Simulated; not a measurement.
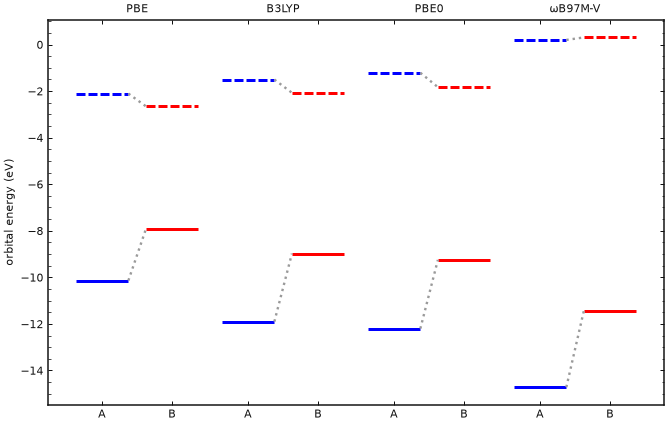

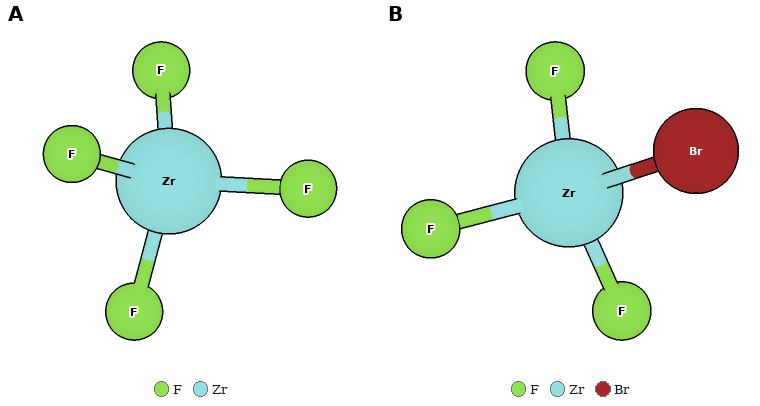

One change: A, ZrF₄ (SMILES [F][Zr]([F])([F])[F]), becomes B, ZrBrF₃ (SMILES [F][Zr]([F])([F])[Br]). F on Zr is replaced by Br. HOMO (solid) and LUMO (dashed) computed in def2-TZVPP at PBE0-D4/def2-TZVP geometries, both minima by their frequencies, gas phase. Empty levels above zero depend strongly on the basis.

Q: What does the change do to HOMO and LUMO?

A: PBE: the HOMO rises by 2.21 eV, the LUMO falls by 0.55 eV, and the separation goes from 8.03 to 5.27 eV. B3LYP: the HOMO rises by 2.92 eV, the LUMO falls by 0.57 eV, and the separation goes from 10.40 to 6.91 eV. PBE0: the HOMO rises by 2.95 eV, the LUMO falls by 0.62 eV, and the separation goes from 10.99 to 7.42 eV. ωB97M-V: the HOMO rises by 3.28 eV, the LUMO rises by 0.11 eV, and the separation goes from 14.92 to 11.74 eV.

Q: Do the functionals agree on the effect?

A: Not on every direction; the HOMO shift lies between 2.21 and 3.28 eV and the LUMO shift between −0.62 and 0.11 eV, while the separations themselves differ by up to 6.9 eV between functionals.

Caveats: core potentials past krypton.
